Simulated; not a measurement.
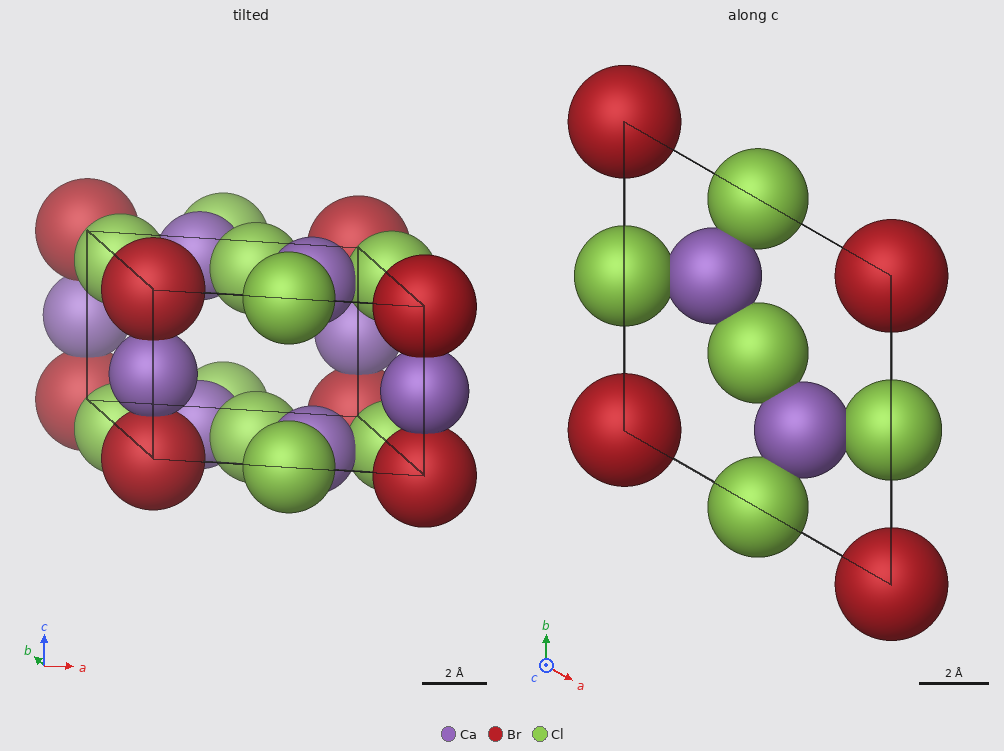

Structure drawing (space-filling), viewed slightly off an axis and along the c axis. The frame is the conventional unit cell; atoms at its boundary are shown with their periodic copies. Cell: a = 8.95 Å, b = 8.95 Å, c = 5.46 Å, α = 90.00°, β = 90.00°, γ = 120.00°.

Starting structure: a random cell made by a generator, so it need not be a real form of the compound. Earlier steps of the study, as a rule a relaxation of our own, may have changed the cell and positions, so they can lie some per cent off the listed ones. It was run through an electronic-structure code as a DFT input.

**Give a description of the structure.**

The structure is one of Ca3BrCl3. Symmetry: P6/mmm (No. 191), primitive hexagonal lattice. With Z = 1, the cell contains 3 Ca, 1 Br, 3 Cl. The neighbours of Br are two Ca in a linear arrangement at about 2.7 Å. The coordination shell of Cl holds two Ca in a linear arrangement at about 2.6 Å. Ca takes two kinds of site: 2c with three Cl in a trigonal planar arrangement at about 2.6 Å; 1b with two Br in a linear arrangement at about 2.7 Å.

Calculation details: DFT PBE, scalar-relativistic, plane waves, PAW; plane waves to 420 eV, a 6×6×8 k-point grid, Gaussian smearing of 0.1 eV, no spin polarisation.

**Classify it as metallic or gapped, with the value.**

A metal: bands cross the Fermi level.

**What does a Bader analysis give?**

Ca +0.92 to +1.34 e; Br -0.88 e; Cl -0.91 e.

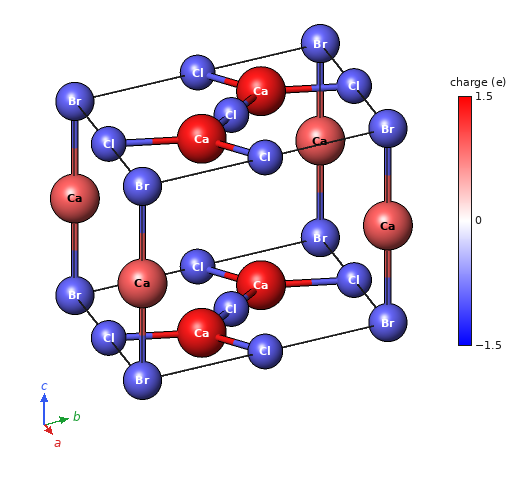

The atoms coloured by those charges. The run's cell of 7 atoms is drawn.

**Are forces and stress small enough to call this relaxed?**

Yes. All forces vanish to within 0.01 eV/Å. The pressure is 0.0 GPa, close to zero.

The PBE single point behind this (7 atoms in its input) took 6.5 min on one thread of AMD EPYC (Zen 3), with a peak memory of 1.4 GiB. Command: `dft run input.yaml --threads 1 --pin off --max-ram 2560MiB --backend cpu --events-out ev --progress --plain --runs-dir out`. The host was shared, so the time is rough. The program was a development build.
